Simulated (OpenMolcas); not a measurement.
# Single-point calculation of CuBr₄ (charge −2) (part 1 of 2)

System: CuBr₄, charge −2, multiplicity 2.
Method: NEVPT2/ANO-RCC-VDZ, DKH2 (OpenMolcas 26.06).

The geometry comes from this level: GFN2-xTB.

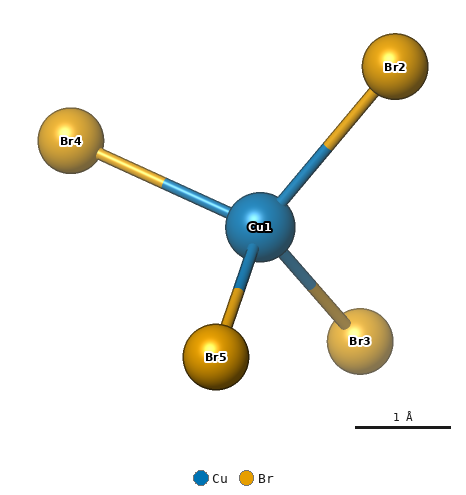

The structure (ball-and-stick view, seen at a tilt; atoms are numbered from 1 in the order of the input). Sticks mark near contacts. Bond lengths as drawn: Br–Cu 2.24 to 2.33 Å.

### Input file
```
* Br4Cu NEVPT2
>>> EXPORT MOLCAS_PRINT=2

&GATEWAY
 Coord
 5
 angstrom
 Cu       0.000280      -0.006160      -0.006380
 Br       1.813140      -0.035400       1.457230
 Br       0.122670       1.888300      -1.359740
 Br      -1.999230      -0.002560       1.188520
 Br       0.063130      -1.844180      -1.279630
 Basis
 ANO-RCC-VDZ
 Group
 NoSym
 RICD

&SEWARD

&RASSCF
 FileOrb
 $CurrDir/step2.RasOrb
 Spin
 2
 Nactel
 9 0 0
 Inactive
 81
 Ras2
 5
 OrbListing
 Nothing
 OrbAppear
 Compact

&CASPT2
 SC-NEVPT2
```

Machine: 1 thread of Arm Neoverse V2, 24 GiB of memory available, shared host.

Launched with:
```bash
export MOLCAS_MEM=1860
pymolcas step8.inp > step8.log
```

### Log
```
--- Start Module: gateway ---

                                              &GATEWAY

                       available to each process: 1.9 GB of memory, 1 thread

++    Symmetry information:
      ---------------------

                    Character Table for C1

                             E
                    a        1  x, y, xy, Rz, z, xz, Ry, yz, Rx, I
--

++    Basis set information:
      ----------------------

      Basis set label: CU.ANO-RCC...5S4P2D.

      Electronic valence basis set:
      ------------------
      Associated Effective Charge  29.000000 au
      Associated Actual Charge     29.000000 au
      Nuclear Model: Point charge

      Shell  nPrim  nBasis  Cartesian Spherical Contaminant
         s      21       5        X
         p      15       4        X
         d      10       2                 X

      Basis set label: BR.ANO-RCC...5S4P1D.

      Electronic valence basis set:
      ------------------
      Associated Effective Charge  35.000000 au
      Associated Actual Charge     35.000000 au
      Nuclear Model: Point charge

      Shell  nPrim  nBasis  Cartesian Spherical Contaminant
         s      20       5        X
         p      17       4        X
         d      11       1                 X
--

++    Molecular structure info:
      -------------------------

                    ************************************************
                    **** Cartesian Coordinates / bohr, angstrom ****
                    ************************************************

     Center  Label                x              y              z                     x              y              z
        1      CU1              0.000529      -0.011641      -0.012056              0.000280      -0.006160      -0.006380
        2      BR2              3.426338      -0.066896       2.753766              1.813140      -0.035400       1.457230
        3      BR3              0.231813       3.568370      -2.569536              0.122670       1.888300      -1.359740
        4      BR4             -3.777997      -0.004838       2.245977             -1.999230      -0.002560       1.188520
        5      BR5              0.119298      -3.484995      -2.418150              0.063130      -1.844180      -1.279630

                    ***************************************
                    *    InterNuclear Distances / bohr    *
                    ***************************************

               1 CU1           2 BR2           3 BR3           4 BR4           5 BR5
    1 CU1      0.000000
    2 BR2      4.403293        0.000000
    3 BR3      4.405754        7.194282        0.000000
    4 BR4      4.401820        7.222475        7.213568        0.000000
    5 BR5      4.227007        7.026281        7.055887        7.003891        0.000000

                    *******************************************
                    *    InterNuclear Distances / angstrom    *
                    *******************************************

               1 CU1           2 BR2           3 BR3           4 BR4           5 BR5
    1 CU1      0.000000
    2 BR2      2.330122        0.000000
    3 BR3      2.331425        3.807050        0.000000
    4 BR4      2.329343        3.821969        3.817256        0.000000
    5 BR5      2.236836        3.718148        3.733814        3.706300        0.000000
--

            Nuclear Potential Energy           1964.16343345 au

--- Stop Module: gateway /rc=_RC_ALL_IS_WELL_ ---
--- Module gateway spent 3 seconds ---

--- Start Module: seward ---

                                              &SEWARD

                       available to each process: 1.9 GB of memory, 1 thread

               SEWARD will generate:
                  Multipole Moment integrals up to order  2
                  Kinetic Energy integrals
                  Nuclear Attraction integrals (point charge)
                  One-Electron Hamiltonian integrals
                  Velocity integrals
                  Relativistic Douglas-Kroll-Hess integrals:
                    - Parametrization         : EXP
                    - DKH order of Hamiltonian: 2
                    - DKH order of Properties : 0
                         - multipole moment operators
                         - electric potential operators
                         - contact operators
                  Orbital angular momentum around ( -0.0000   0.0005   0.0005 )
                  Velocity quadrupole around ( -0.0000   0.0005   0.0005 )
                  Atomic mean-field integrals
                  RI decomposed two-electron repulsion integrals stored Cholesky style
                   - acCD auxiliary basis
                   - CD Threshold:   1.00E-04

                   Integrals are discarded if absolute value <: 1.00E-14
                   Integral cutoff threshold is set to       <: 1.00E-16

            Nuclear Potential Energy           1964.16343345 au

      Basis set specifications :
      Symmetry species         a
      Basis functions          115

--- Stop Module: seward /rc=_RC_ALL_IS_WELL_ ---
--- Module seward spent 7 seconds ---

--- Start Module: rasscf ---

                                              &RASSCF

                       available to each process: 1.9 GB of memory, 1 thread

      Header of the ONEINT file:
      --------------------------

      OrdInt status: non-squared

      Cartesian coordinates in angstrom:
      -----------------------------------------------------
      No.  Label        X            Y            Z
      -----------------------------------------------------
       1   CU1        0.00028000  -0.00616000  -0.00638000
       2   BR2        1.81314000  -0.03540000   1.45723000
       3   BR3        0.12267000   1.88830000  -1.35974000
       4   BR4       -1.99923000  -0.00256000   1.18852000
       5   BR5        0.06313000  -1.84418000  -1.27963000
      -----------------------------------------------------
      Nuclear repulsion energy = 1964.16343345

++    Wave function specifications:
      -----------------------------

      Number of closed shell electrons         162
      Number of electrons in active shells       9
      Max number of holes in RAS1 space          0
      Max nr of electrons in RAS3 space          0
      Number of inactive orbitals               81
      Number of active orbitals                  5
      Number of secondary orbitals              29
      Spin quantum number                      0.5
      State symmetry                             1
--

++    Orbital specifications:
      -----------------------

      Symmetry species                           1
                                                 a
      Frozen orbitals                            0
      Inactive orbitals                         81
      Active orbitals                            5
      RAS1 orbitals                              0
      RAS2 orbitals                              5
      RAS3 orbitals                              0
      Secondary orbitals                        29
      Deleted orbitals                           0
      Number of basis functions                115
--

++    CI expansion specifications:
      ----------------------------

      Number of CSFs                             5
      Number of determinants                     5
      Number of root(s) required                 1
      Root chosen for geometry opt.              1
      CI root used                               1

      highest root included in the CI            1
      max. size of the explicit Hamiltonian      5
--

++    Optimization specifications:
      ----------------------------

      RASSCF algorithm: LK RI/DF
      Maximum number of macro iterations       200
      Maximum number of SX iterations          100
      Threshold for RASSCF energy            1.000E-08
      Threshold for max MO rotation          1.000E-01
      Threshold for max BLB element          1.000E-04
      Level shift parameter                  5.000E-01
      Make Quasi-Newton update
--

      The MO-coefficients are taken from the file:
      step2.RasOrb
      Title: RASSCF average (pseudo-natural) orbitals

      Total molecular charge   -2.00

      ************************************************************************************************************************
      *                                            Wave function control section                                             *
      ************************************************************************************************************************

                                         RASSCF iterations: Energy and convergence statistics
                                         ----------------------------------------------------

          iter iter root      energy       change     param      element    value   shift minimum  type update hh:mm:ss
 Nr of preliminary CI iterations:   1
 ###############################################################################
 ###    WARNING: Problems in orbital optimization.                           ###
 ###############################################################################
  Warning: In symmetry  1, orbital p=  82 has diagonal density matrix element D(p,p) close to two. (2 - D(p,p))=  2.249113E-07
  Warning: In symmetry  1, orbital p=  85 has diagonal density matrix element D(p,p) close to two. (2 - D(p,p))=  1.556081E-07
      Total energies have been shifted. Add               -12000.00 au
        1   1    8    1   -70.62964427    0.00E+00   4.98E-02   22 112 1  2.52E-02*  0.42   0.00    SX    NO    0:00:01
 ###############################################################################
 ###    WARNING: Problems in orbital optimization.                           ###
 ###############################################################################
  Warning: In symmetry  1, orbital p=  82 has diagonal density matrix element D(p,p) close to two. (2 - D(p,p))=  5.965996E-07
        2   1    7    1   -70.63089219   -1.25E-03*  6.74E-02   86 112 1 -1.05E-02*  0.42   0.00    SX    NO    0:00:00
 ###############################################################################
 ###    WARNING: Problems in orbital optimization.                           ###
 ###############################################################################
  Warning: In symmetry  1, orbital p=  82 has diagonal density matrix element D(p,p) close to two. (2 - D(p,p))=  7.696321E-07
  Warning: In symmetry  1, orbital p=  85 has diagonal density matrix element D(p,p) close to two. (2 - D(p,p))=  7.075031E-08
        3   1    7    1   -70.63103729   -1.45E-04*  5.91E-02   83 111 1 -3.07E-03*  0.42   0.00    SX    NO    0:00:00
 ###############################################################################
 ###    WARNING: Problems in orbital optimization.                           ###
 ###############################################################################
  Warning: In symmetry  1, orbital p=  85 has diagonal density matrix element D(p,p) close to two. (2 - D(p,p))=  5.696131E-08
        4   1    6    1   -70.63106522   -2.79E-05*  5.24E-02   86 112 1 -2.47E-03*  0.42   0.00    SX    NO    0:00:00
 ###############################################################################
 ###    WARNING: Problems in orbital optimization.                           ###
 ###############################################################################
  Warning: In symmetry  1, orbital p=  85 has diagonal density matrix element D(p,p) close to two. (2 - D(p,p))=  8.358792E-09
        5   1    9    1   -70.63107043   -5.21E-06*  5.82E-02   86 112 1 -1.64E-03*  0.42   2.46    LS   YES    0:00:00
 ###############################################################################
 ###    WARNING: Problems in orbital optimization.                           ###
 ###############################################################################
  Warning: In symmetry  1, orbital p=  82 has diagonal density matrix element D(p,p) close to two. (2 - D(p,p))=  4.659853E-07
  Warning: In symmetry  1, orbital p=  85 has diagonal density matrix element D(p,p) close to two. (2 - D(p,p))=  3.936514E-07
        6   1   10    1   -70.63107306   -2.63E-06*  7.50E-02   84 112 1  7.86E-04*  0.42   1.35    QN   YES    0:00:00
 ###############################################################################
 ###    WARNING: Problems in orbital optimization.                           ###
 ###############################################################################
  Warning: In symmetry  1, orbital p=  85 has diagonal density matrix element D(p,p) close to two. (2 - D(p,p))=  6.336962E-07
        7   1   14    1   -70.63107644   -3.38E-06*  2.96E-02   22  91 1  1.04E-03*  0.42   1.13    QN   YES    0:00:00
 ###############################################################################
 ###    WARNING: Problems in orbital optimization.                           ###
 ###############################################################################
  Warning: In symmetry  1, orbital p=  85 has diagonal density matrix element D(p,p) close to two. (2 - D(p,p))=  5.504897E-07
        8   1   14    1   -70.63107784   -1.40E-06*  1.27E-02   22  91 1  6.70E-04*  0.42   1.24    QN   YES    0:00:00
 ###############################################################################
 ###    WARNING: Problems in orbital optimization.                           ###
 ###############################################################################
  Warning: In symmetry  1, orbital p=  85 has diagonal density matrix element D(p,p) close to two. (2 - D(p,p))=  5.426903E-07
        9   1   12    1   -70.63107805   -2.11E-07*  1.16E-02   22  91 1  2.72E-04*  0.42   1.97    LS   YES    0:00:00
 ###############################################################################
 ###    WARNING: Problems in orbital optimization.                           ###
 ###############################################################################
```

The OpenMolcas run behind this (5 atoms in its input) needed 29 s of wall time on one thread of Arm Neoverse V2. The machine was shared with other jobs, which can slow a run.
